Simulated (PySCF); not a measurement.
**C$_{6}$H$_{6}$AlCl: density, localisation and related maps**

The calculation's input:

```
{"job": {"kind": "nmr", "xc": "PBE0", "basis": "pcSseg-1"}, "charge": 0, "multiplicity": 1}
C     -3.045173     0.440612     0.135340
C     -1.887091     0.185943    -0.034796
C     -0.495367    -0.129349    -0.199228
C     -0.071596    -1.523412     0.180960
C      0.692329    -1.119680     1.192631
C      0.448577     0.351296     0.971539
Al     2.050535     1.144541     0.074592
Cl     3.201445     2.720783     0.599501
H     -4.061706     0.661501     0.268833
H     -0.153599     0.176941    -1.200370
H     -0.322420    -2.473689    -0.254185
H      1.293184    -1.637758     1.921609
H     -0.082769     0.847258     1.792373
H      2.432974     0.354541    -1.190940
```

Launched as:

```sh
OMP_NUM_THREADS=1 python probes_run.py task.json out
```

Geometry: GFN2-xTB.

Level of theory: PBE0/pcSseg-1, SCF density, gas phase, non-relativistic in PySCF.

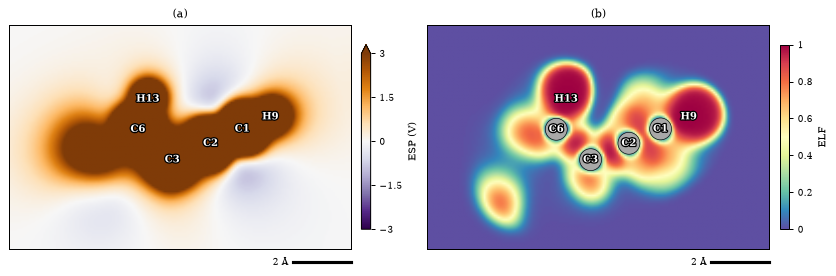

Figure 1. (a) electrostatic potential; (b) electron localisation function on the plane of atoms C3, C6 and H13. Grey discs cover the atomic cores in the ELF map.

Q: What do the fields say about this system?

A: Atoms in the plane: C and H.
C–C (1.20 Å): the ELF peaks at about 0.85 between the atoms: a multiple bond.
C–H (1.05 Å): the ELF climbs to about 1 towards the hydrogen, as it does in any bond to H; an ordinary covalent bond to hydrogen.
In this plane, outside the dense part of the molecule, the potential is most negative (−0.9 V) near C1.

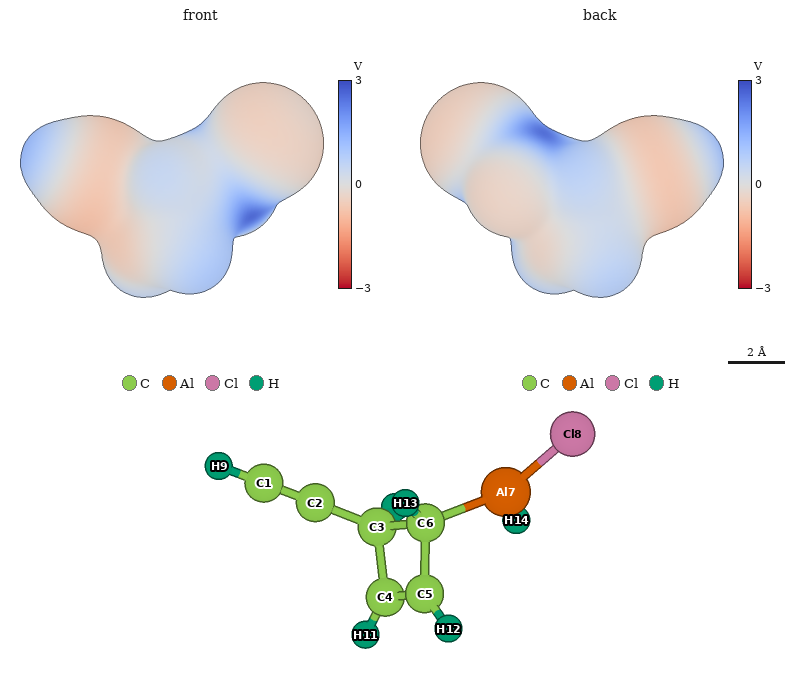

Figure 2. The molecular electrostatic potential painted on the density surface at 0.001 e/bohr³, seen from the front and from behind; red is negative and blue positive. The bare structure is drawn below in the same view.

Q: Describe the electrostatic potential map.

A: The most negative region (about −0.8 V) lies over C1 and C2, the most positive (about +2.3 V) over Al7.

Q: What dipole moment does the calculation give?

A: Its dipole moment is 1.10 D.

The PBE0/pcSseg-1 NMR shielding run behind this (14 atoms in its input) needed 63 s of wall time on one thread of Arm Neoverse N1, with a peak memory of 0.82 GiB. The host was shared with other jobs.
